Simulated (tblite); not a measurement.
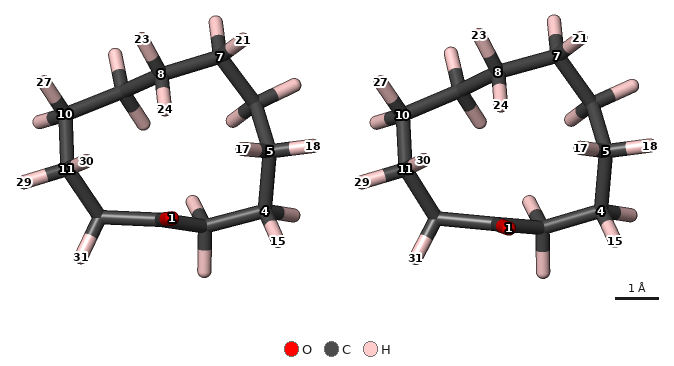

Two geometries of C₁₁H₂₀O, drawn at one scale. One is the start of a relaxation, the other its converged end. Style: stick. Shown face on.

Computed with GFN2-xTB geometry optimisation, gas phase in tblite 0.8.0. 

Q: Which one is relaxed?

A: The left one is the relaxed one. The largest move after the best rigid fit is that of the O atom, 0.24 Å. By element the largest moves are O 0.24 Å, H 0.11 Å, C 0.10 Å. Among the contacts that change: C–O 1.244 → 1.206 Å, C–C 1.515 → 1.532 Å, C–H 1.106 → 1.091 Å, C–H 1.082 → 1.093 Å. Bond angles that change, for instance: C–C–H 111.4° → 108.1°, C–C–H 112.2° → 109.7°, C–C–H 112.6° → 110.4°. The energy falls by 0.148 eV in 59 geometry steps. The run took 0.71 s on 1 thread of Intel(R) Xeon(R) Platinum 8488C, with other jobs on the host.
